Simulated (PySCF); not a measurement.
# C$_{8}$H$_{22}$Al$_{2}$O$_{2}$ ((Me2Al-mu-OEt)2): what the fields show

```xyz
34

Al   -0.6345    1.2756   -0.2924
C    -0.5298    2.0086   -2.1078
C    -1.5832    2.2113    1.1458
O     0.9981    0.5909    0.3054
C     2.1890    1.2582    0.6730
C     3.1382    1.3909   -0.4975
Al    0.6083   -1.2355    0.2844
C     0.5172   -1.9449    2.1106
C     1.5390   -2.1999   -1.1467
O    -1.0234   -0.5528   -0.3211
C    -2.2125   -1.2200   -0.6925
C    -3.0827   -1.5213    0.5079
H    -0.0579    3.0065   -2.1221
H     0.0530    1.3587   -2.7812
H    -1.5285    2.1364   -2.5604
H    -1.1802    3.2224    1.3280
H    -1.5302    1.6608    2.0999
H    -2.6520    2.3467    0.9041
H     1.9257    2.2519    1.0750
H     2.6633    0.7025    1.5005
H     2.6698    1.9573   -1.3166
H     3.4199    0.4011   -0.8875
H     4.0569    1.9161   -0.1946
H     0.1461   -2.9839    2.1380
H    -0.1441   -1.3414    2.7547
H     1.5105   -1.9596    2.5918
H     1.0740   -3.1794   -1.3537
H     1.5414   -1.6333   -2.0928
H     2.5911   -2.4099   -0.8867
H    -1.9449   -2.1492   -1.2251
H    -2.7565   -0.5907   -1.4182
H    -4.0008   -2.0435    0.1980
H    -2.5489   -2.1592    1.2284
H    -3.3691   -0.5927    1.0244
```

Geometry: PBE0-D3(BJ)/def2-SVP.

These are results of PBE0/pcSseg-1 Al:pcSseg-2, SCF density, gas phase, non-relativistic (PySCF 2.14.0), not measurements.

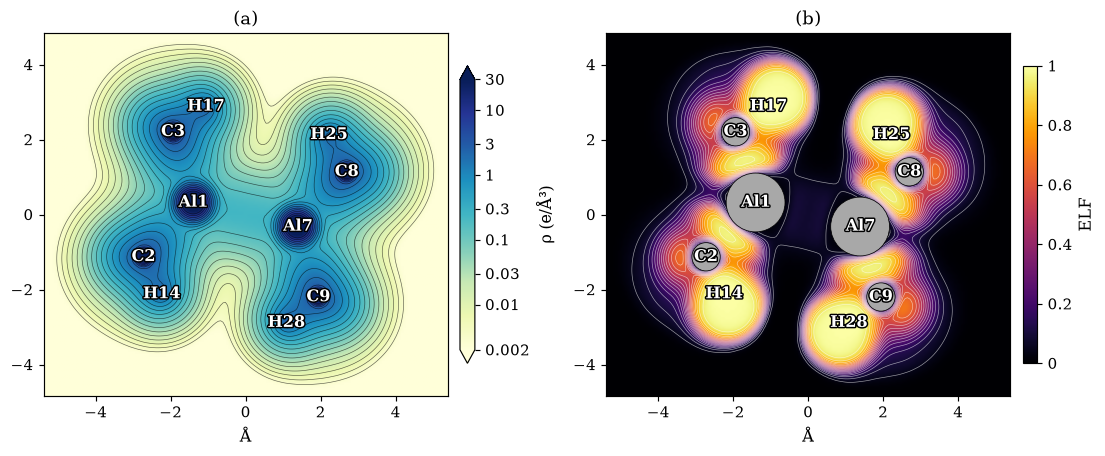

Figure 1. (a) electron density; (b) electron localisation function on the plane of atoms Al1, C3 and H17. Grey discs cover the atomic cores in the ELF map.

Question: Read the bonding off the picture.

Answer:
- The plane passes through Al, C and H nuclei.
- C–Al (1.96 Å): ρ is about 0.74 e/Å³ halfway; the ELF peaks at about 0.95 between the atoms (a polar covalent bond).
- C–H (1.10 Å): ρ is about 1.8 e/Å³ halfway; the ELF climbs to about 1 towards the hydrogen, as it does in any bond to H; a covalent bond by its length.

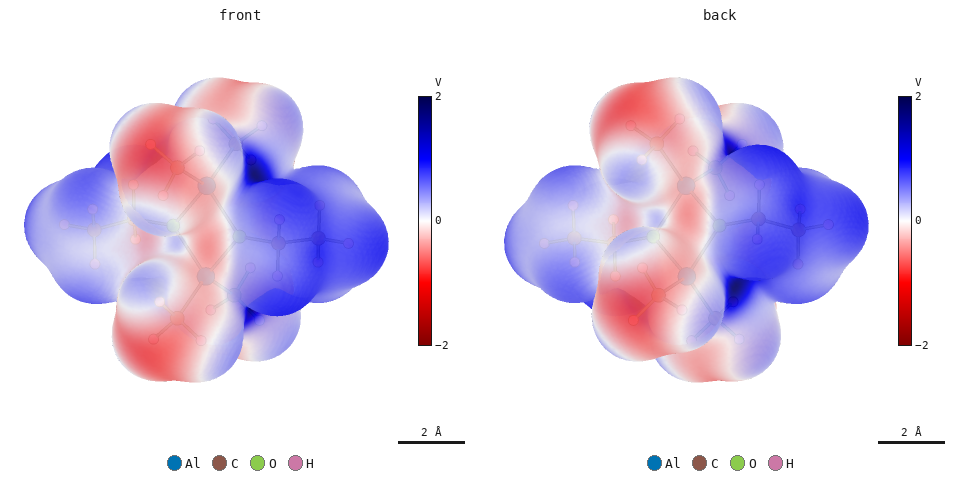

Figure 2. The molecular electrostatic potential painted on the density surface at 0.002 e/bohr³, seen from the front and from behind; red is negative and blue positive.

Question: Where is the surface potential most negative and most positive?

Answer: The most negative region (about −0.7 V) lies over C2, C3, C8 and C9, the most positive (about +1.7 V) over Al1 and Al7.

Timing: the PBE0/pcSseg-1 Al:pcSseg-2 NMR shielding run behind this (34 atoms in its input) took 74 s (wall time) on 2 threads of Intel Xeon 6975P-C, with a peak memory of 3.1 GiB. The host was shared, so the time is rough.
